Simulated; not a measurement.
Run report: Zn2SeS, Wannier-function calculation

System: Zn2SeS (4 atoms in the cell).
Method: DFT, PBE, plane waves, PAW.

The structure was built on a prototype by a generator; it need not be a known phase. The geometry comes from this level: r2SCAN.

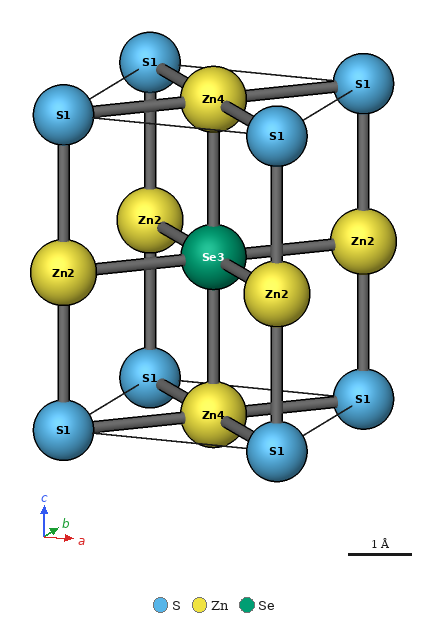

*The structure (ball-and-stick view of the cell of the calculation, seen slightly off an axis; atoms are numbered from 1 in the order of the input).*

Near neighbours in the crystal (not all of them lie inside the picture): S has 6 Zn at 2.60 Å; Zn has 2 S at 2.60 Å and 4 Se at 2.60 Å; Se has 6 Zn at 2.60 Å; Zn has 4 S at 2.60 Å and 2 Se at 2.60 Å.

**Input**
```yaml
crystal:
  lattice:
    - [3.6747678899, 0.0, 0.0]
    - [0.0, 3.6747678899, 0.0]
    - [0.0, 0.0, 5.1915503263]
  atoms:
    - { symbol: S, position: [0.0, 0.0, 0.0] }
    - { symbol: Zn, position: [0.0, 0.0, 0.5] }
    - { symbol: Se, position: [0.5, 0.5, 0.5] }
    - { symbol: Zn, position: [0.5, 0.5, 0.0] }
kpoints:
  mp_grid: { grid: [6, 6, 4] }
  band_path:
    path:
      - [[0.0, 0.0, 0.0], [-1.289930057497e-50, 0.5, -4.122570774578e-34], [0.5, 0.5, 1.813931140814e-34], [0.0, 0.0, 0.0], [2.21112639343e-50, -2.275840633499e-50, 0.5], [-5.113293846998e-51, 0.5, 0.5], [0.5, 0.5, 0.5], [2.21112639343e-50, -2.275840633499e-50, 0.5]]
      - [[-1.289930057497e-50, 0.5, -4.122570774578e-34], [-5.113293846998e-51, 0.5, 0.5]]
      - [[0.5, 0.5, 1.813931140814e-34], [0.5, 0.5, 0.5]]
    npoints: 10
hamiltonian:
  xc: pbe
scf:
  occupations: { method: fermi_dirac, width: 0.02 }
  n_extra_bands: 6
output:
  forces: false
  stress: false
  eigenvalues: true
  wannier:
    kmesh: [4, 4, 4]
    projections: []
    minimise: true
    write_hr: true
    conv_tol: 1.0e-08
    max_iter: 1000
```

Machine: 4 threads of AMD EPYC (Zen 3), 24 GiB of memory available, shared host.

Launched with:
```bash
dft run input.yaml --threads 4 --pin off --max-ram 3686MiB --backend cpu --events-out ev --progress --plain --runs-dir out
```

**The program's output**
```
Error: invalid value for `output.wannier.projections`: must list at least one trial orbital
```

**What the run reported**

```tsv
quantity	value
outcome	refused by the program
space group (tolerance 0.01 Å)	P4/mmm (123)
```

Some settings of this run were drawn to be unusual or wrong. The program refused the input: “invalid value for `output.wannier.projections`: must list at least one trial orbital”

Cost: the run behind this (4 atoms in its input) lasted 0.08 s of wall time on 4 threads of AMD EPYC 7B13 (Zen 3). The machine was shared, and the program was a development build.
